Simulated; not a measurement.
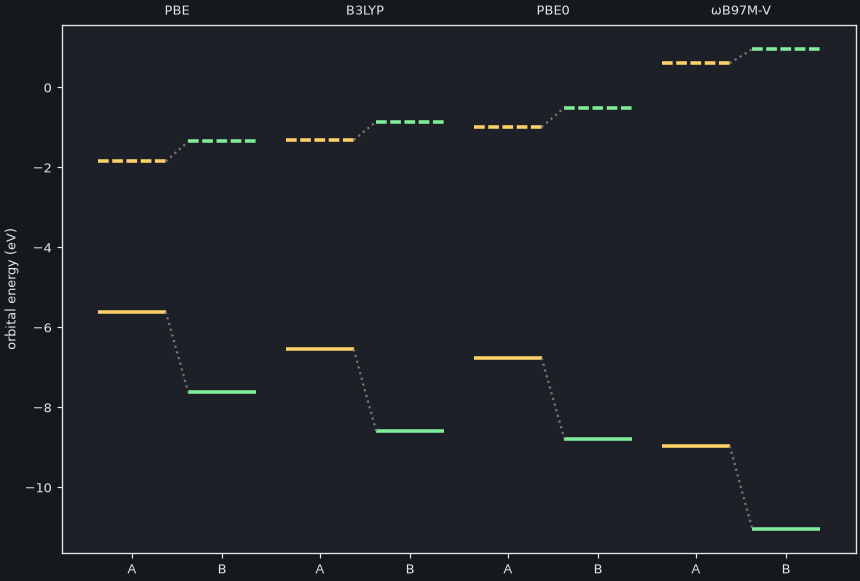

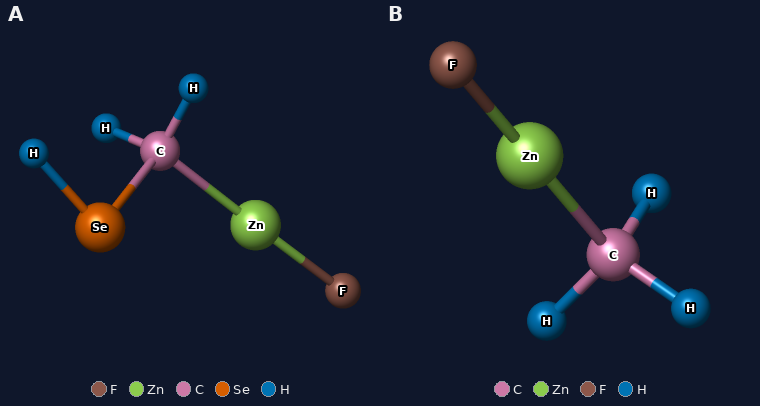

One change: A, CH₃FSeZn (SMILES [F][Zn][CH2][SeH]), becomes B, CH₃FZn (SMILES [CH3][Zn][F]). SeH on C is replaced by H. HOMO (solid) and LUMO (dashed) computed in def2-TZVPP at PBE0-D4/def2-TZVP geometries, both minima by their frequencies, gas phase. Empty levels above zero depend strongly on the basis.

> What does the change do to HOMO and LUMO?

PBE: the HOMO falls by 2.02 eV, the LUMO rises by 0.50 eV, and the separation goes from 3.76 to 6.27 eV. B3LYP: the HOMO falls by 2.05 eV, the LUMO rises by 0.46 eV, and the separation goes from 5.24 to 7.75 eV. PBE0: the HOMO falls by 2.01 eV, the LUMO rises by 0.49 eV, and the separation goes from 5.78 to 8.27 eV. ωB97M-V: the HOMO falls by 2.07 eV, the LUMO rises by 0.35 eV, and the separation goes from 9.57 to 12.00 eV.

> Do the functionals agree on the effect?

They agree on the direction for both levels; the HOMO shift lies between −2.07 and −2.01 eV and the LUMO shift between 0.35 and 0.50 eV, while the separations themselves differ by up to 5.8 eV between functionals.

Note: one conformer of each flexible molecule.
